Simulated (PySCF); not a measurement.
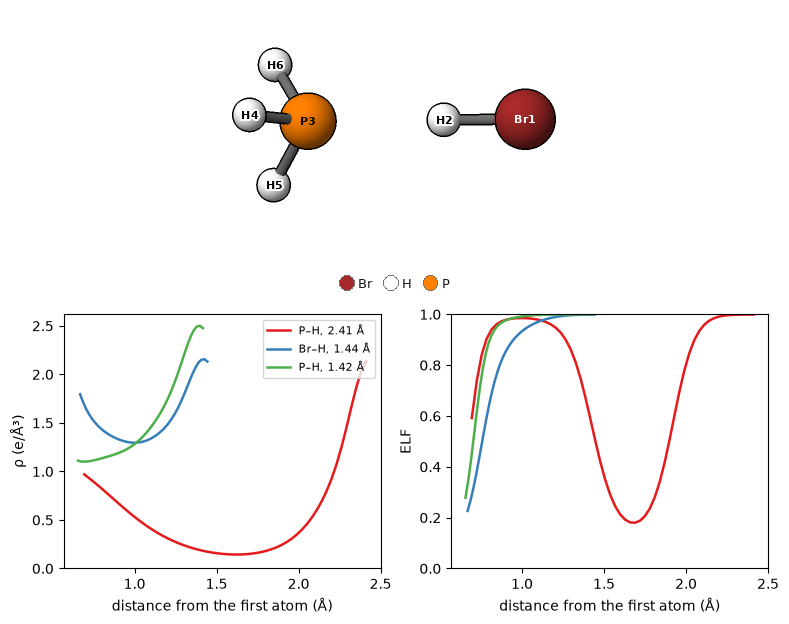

The picture shows: HBr···PH₃ (SMILES Br.P). Electron density and ELF along straight lines between neighbouring atoms. The curves leave out the atomic cores. The structure is drawn too.

Geometry: PBE0-D3(BJ)/def2-TZVPD.

The calculation used PySCF, wB97M-D3(BJ)/def2-TZVPD, SCF density, gas phase.

Input

```
{"job": {"kind": "inter", "xc": "wB97M-D3(BJ)", "basis": "def2-TZVPD", "pairs": false}, "charge": 0, "multiplicity": 1, "parts": [{"atoms": "0-1", "charge": 0, "multiplicity": 1}, {"atoms": "2-5", "charge": 0, "multiplicity": 1}]}
Br    -0.440766     0.009784    -0.481596
H      0.533821    -0.314129     0.533521
P      2.154808    -0.866326     2.232370
H      3.545934    -0.691963     2.031788
H      2.271746    -2.181584     2.745061
H      2.138255    -0.243062     3.504225
```

Launched as:

```sh
OMP_NUM_THREADS=1 python cluster_run.py task.json out
```

### Compare the contacts.

P3···H2 (2.41 Å): the density falls to about 0.14 e/Å³ on the way; the ELF dips to about 0.20 between them.
Br–H (1.44 Å): ρ at the midpoint is about 1.6 e/Å³; the ELF climbs to about 1 towards the hydrogen, as it does in any bond to H.
P–H (1.42 Å): the density is about 1.1 e/Å³ at the midpoint; the ELF climbs to about 1 towards the hydrogen.

Cost: the PySCF run behind this (6 atoms in its input) took 31 s of wall time on one thread of Arm Neoverse N1, with a peak memory of 0.69 GiB. The host was shared with other jobs, which can slow a run.
